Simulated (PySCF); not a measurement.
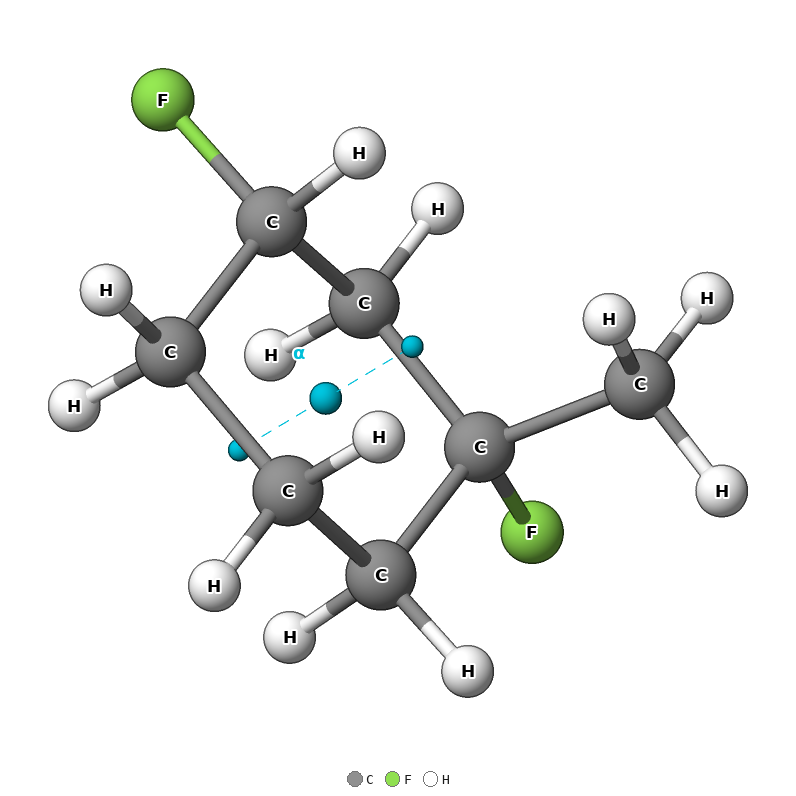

The small points mark where nucleus-independent chemical shifts (NICS) were computed: at the centre of each lettered ring and 1 Å above and below it. The geometry was computed by an optimisation with GFN2-xTB. No frequency run is at hand to confirm it as a minimum. Method: GIAO PBE0/pcSseg-1 NMR shielding, non-relativistic, gas phase (PySCF 2.14.0).

Give NICS(0), NICS(1) and the out-of-plane component NICS(1)zz for each ring (means of the two sides).

```
ring  members  NICS(0)  NICS(1)  NICS(1)zz
   α       C6     −5.1     −3.5        0.7
```

Values in ppm.

What do the values say about the ring currents?

Ring α: weak, as in a non-aromatic ring. NICS is one index among several.

Timing: the PBE0/pcSseg-1 NMR shielding run behind this (21 atoms in its input) took 43 s of wall time on one thread of Arm Neoverse V1, with a peak memory of 0.96 GiB. The host was shared, so the time is rough.
